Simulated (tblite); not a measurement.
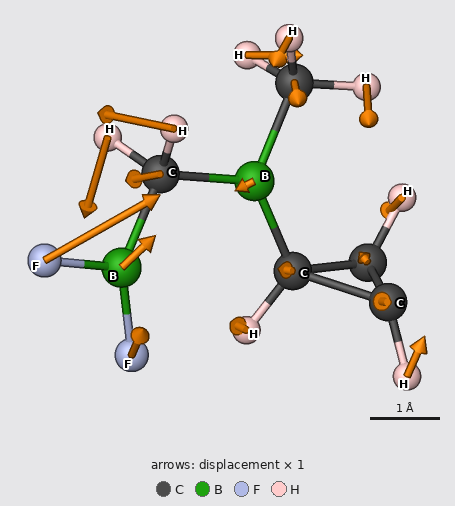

This is a relaxation of C5H8B2F2 (charge −1, multiplicity 2). The starting structure is drawn; orange arrows show the displacements, at their true length. The two geometries are superimposed by the best rigid fit.

The picture is a ball-and-stick view, seen at a tilt.

Method: GFN2-xTB geometry optimisation, gas phase in tblite. 

What happened in the run?

Answer. The largest move after the best rigid fit is that of an F atom, 1.99 Å. Largest moves by element: F 1.99 Å, H 1.84 Å, C 0.89 Å, B 0.70 Å. Among the contacts that change: B–B 2.658 → 1.883 Å, C–C 1.531 → 1.299 Å, B–F 1.459 → 1.397 Å, C–H 1.117 → 1.066 Å. Bond angles that change, for instance: B–C–B 115.0° → 72.8°, C–C–H 111.5° → 148.7°, C–C–H 113.5° → 148.2°. Groups turn about B–C by about 80°, B–C by about 70°, B–C by about 30°. Over 216 geometry steps the energy falls by 2.176 eV. Cost: 1.3 s on 1 thread of Intel(R) Xeon(R) 6975P-C (shared host).
